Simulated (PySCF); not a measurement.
**Frequency calculation of Cu₂H₄**

System: Cu₂H₄, multiplicity 3.
Method: UKS-based PBE0, Cu def2-TZVP, H def2-TZVP; non-relativistic Hamiltonian; density fitting (PySCF 2.14.0).

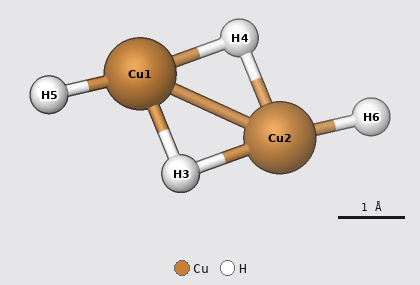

Fig. 1: The structure (ball-and-stick view, seen at a tilt; atoms are numbered from 1 in the order of the input). Sticks mark near contacts. Bond lengths as drawn: Cu–Cu 2.38 Å and Cu–H 1.50 to 1.71 Å.

Summary:

| quantity | value |
| --- | --- |
| outcome | converged |
| total energy | −3282.842835 hartree |
| ⟨S²⟩ | 2.009 |
| zero-point energy | 0.025855 hartree |
| dipole moment | 0.00 D |
| wavenumbers, lowest and highest | 244 and 1836 cm⁻¹ |
| hardware | 4 threads of Arm Neoverse V1, 24 GiB of memory available, shared host |
| wall time | 1.8 min (CPU time 5.5 min) |
| peak memory | 1.7 GiB |

Input:
```python
from pyscf import gto, scf, dft
mol = gto.M(atom='''
Cu     1.036475    -0.288978     0.503399
Cu    -1.036475     0.288978    -0.503399
H      0.194872     1.144628     0.309456
H     -0.194872    -1.144628    -0.309456
H      2.203728     0.309720     1.235886
H     -2.203728    -0.309720    -1.235886''',
    basis={'Cu': 'def2-TZVP', 'H': 'def2-TZVP'},
    charge=0, spin=2)
mf = dft.UKS(mol, xc='PBE0')
mf.grids.atom_grid = (75, 302)
aux = {'Cu': 'def2-universal-JKFIT', 'H': 'def2-universal-JKFIT'}
mf = mf.density_fit(auxbasis=aux)
mf.conv_tol = 1e-09
mf.diis_space = 10
mf.max_cycle = 60
mf.verbose = 4
mf.kernel()
```

The script is an equivalent of the set-up of the self-consistent field. The run itself was carried out by a driver, which started from the orbitals of the step before it where there was one and computed the further properties.

Run as:
```bash
OMP_NUM_THREADS=4 python axn.py task.json out
```

Log:
```
init E= -3282.84283464163
  alpha nocc = 32  HOMO = -0.251647411563445  LUMO = 0.0140508462801598
  beta  nocc = 30  HOMO = -0.300133587352504  LUMO = -0.158063104009284
  HOMO = -0.251647411563  LUMO = -0.158063104009  gap/eV = 2.54656
cycle= 1 E= -3282.84283464162  delta_E= 1.59e-11  |g|= 7.13e-06  |ddm|= 2.96e-06
  alpha nocc = 32  HOMO = -0.251646561473973  LUMO = 0.0140513585852977
  beta  nocc = 30  HOMO = -0.300132998679136  LUMO = -0.158062104792023
  HOMO = -0.251646561474  LUMO = -0.158062104792  gap/eV = 2.54656
Extra cycle  E= -3282.84283464154  delta_E= 7.46e-11  |g|= 2.38e-05  |ddm|= 9.49e-06
converged SCF energy = -3282.84283464154  <S^2> = 2.0091373  2S+1 = 3.0060853
```

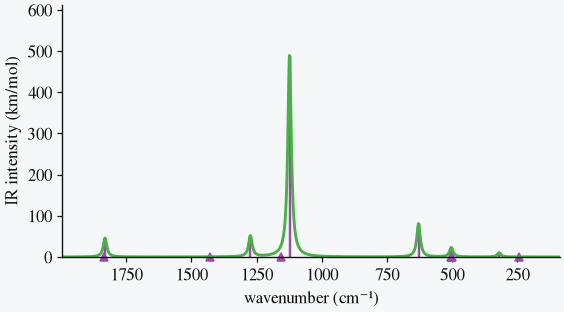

Fig. 2: Harmonic infrared spectrum, unscaled: sticks (degenerate modes added up, dark ones marked on the axis) with a Lorentzian envelope of 16 cm⁻¹ full width, scaled to the tallest stick. 12 modes from 244 to 1836 cm⁻¹, none imaginary. The strongest line is at 1123 cm⁻¹ (489 km/mol). All modes, in cm⁻¹ (km/mol): 244 (0.0), 319 (10.2), 499 (0.0), 503 (23), 505 (0.0), 628 (80), 1123 (489), 1156 (0.0), 1274 (50), 1430 (0.0), 1831 (46), 1836 (0.0).
